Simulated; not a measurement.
**AlH5S (Al(H2S)H3) at r2SCAN0/STO-3G**

What is the electronic atomisation energy of AlH5S (Al(H2S)H3) at r2SCAN0/STO-3G? 

The calculation is run with an electronic-structure code.

44 further runs of the same task are left out: 44 set aside as unsound or not needed.

### Step 1. The molecule

The species is AlH5S (7 atoms), meant as a singlet with charge 0. As SMILES, `[H][Al]([H])([H])<-[SH2]`. Geometry: a GFN2-xTB relaxation, a rough one for these elements and not checked as a minimum.

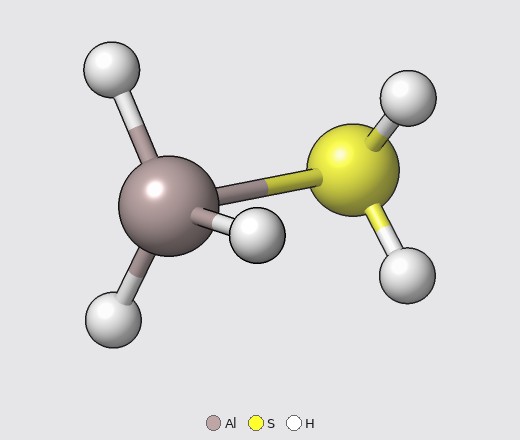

The structure, seen from a chosen angle (aluminium light grey, sulfur yellow, hydrogen white).

### Step 2. A single-point energy at r2SCAN0/STO-3G

File molecule.yaml:

```yaml
crystal:
  periodic: [false, false, false]
  atoms:
    - symbol: Al
      position_ang: [0.129800, -0.221970, -1.011590]
    - symbol: S
      position_ang: [0.151830, -0.251940, 1.458910]
    - symbol: H
      position_ang: [0.512600, 1.030130, 1.485280]
    - symbol: H
      position_ang: [-1.145480, 0.049310, 1.476400]
    - symbol: H
      position_ang: [1.682150, -0.187190, -1.188640]
    - symbol: H
      position_ang: [-0.666140, 1.139260, -1.046260]
    - symbol: H
      position_ang: [-0.664760, -1.557600, -1.174090]
basis:
  gaussian:
    orbitals: STO-3G
hamiltonian:
  xc: {name: r2SCAN0}
accuracy: high
```

On the command line:

```console
$ dft run molecule.yaml --threads 1 --pin off --max-ram 2610MiB --events-out events.jsonl --progress --plain --runs-dir runs
```

The program printed:

```text
Warning: RAYON_NUM_THREADS=1 ignored (pool sized by the plan → 1); use --threads N
Functional definition: r2SCAN0
  name "r2SCAN0"
  parameter a = 0.25
  parameter k0 = 0.174
  parameter k1 = 0.065
  parameter a1 = 4.9479
  exchange = (1 - a)*r2scan_x(k0 = k0, k1 = k1, a1 = a1) + a*exact_x
  correlation = r2scan_c
408 factors; integrals over basis functions are off by at most 1.4e-8 eV
mean field evaluation 1: about -17311.4100 eV, gradient 1.5e1 eV
mean field evaluation 2: about -17312.1229 eV, gradient 7.1e0 eV
mean field evaluation 4: about -17312.2870 eV, gradient 2.2e-2 eV
mean field evaluation 8: about -17312.2394 eV, gradient 1.9e-3 eV
mean field -17312.23936676 eV, -636.2130620710 hartree, gradient 2.8e-8 eV, S^2 0.000000; 0 other end points of the search recorded, 0 dependent functions left out
reference -17312.23936712 eV, -636.2130620843 hartree; 17, 17 occupied and 6, 6 virtual orbitals, 408 factors
Total energy: -17312.23936712 eV, -636.2130620843 hartree
```

Run time: 2.6 s. Hardware: 1 thread of Arm Neoverse V2, shared host; peak memory 0.15 GiB.

### Step 3. The Al atom at the same level

File in.yaml:

```yaml
crystal:
  periodic: [false, false, false]
  atoms:
    - {symbol: Al, position_ang: [0.000000, 0.000000, 0.000000]}
basis:
  gaussian:
    orbitals: STO-3G
magnetization:
  spin_polarized: true
  initial_magnetization: 1
hamiltonian:
  xc: {name: r2SCAN0}
accuracy: high
```

Run the same way, it converges to -239.29241 Eh (log not shown).

### Step 4. The H atom, same level

File run.yaml:

```yaml
crystal:
  periodic: [false, false, false]
  atoms:
    - {symbol: H, position_ang: [0.000000, 0.000000, 0.000000]}
basis:
  gaussian: {orbitals: STO-3G}
magnetization: {spin_polarized: true, initial_magnetization: 1}
hamiltonian: {xc: {name: r2SCAN0}}
accuracy: high
```

Run the same way, it converges to -0.46649 Eh (log not shown).

### Step 5. The S atom at the same level

File molecule.yaml:

```yaml
crystal:
  periodic: [false, false, false]
  atoms:
    - {symbol: S, position_ang: [0.000000, 0.000000, 0.000000]}
basis:
  gaussian: {orbitals: STO-3G}
magnetization: {spin_polarized: true, initial_magnetization: 2}
hamiltonian: {xc: {name: r2SCAN0}}
accuracy: high
```

Run the same way, it converges to -393.67269 Eh (log not shown).

### Step 6. Summary of results

Level: r2SCAN0/STO-3G.

| quantity | value |
| --- | --- |
| molecule: total energy | -636.21306 Eh |
| Al atom: total energy | -239.29241 Eh |
| Al atom: ⟨S²⟩ | 0.750 |
| H atom: total energy | -0.46649 Eh |
| H atom: ⟨S²⟩ | 0.750 |
| S atom: total energy | -393.67269 Eh |
| S atom: ⟨S²⟩ | 2.000 |
| electronic atomisation energy | 24.912 eV |

**Reading.** Taking the molecule apart into free atoms costs 24.91 eV (574 kcal/mol), before zero-point energy and without spin-orbit coupling. In a minimal basis such a difference can be off by several eV, whatever the method.
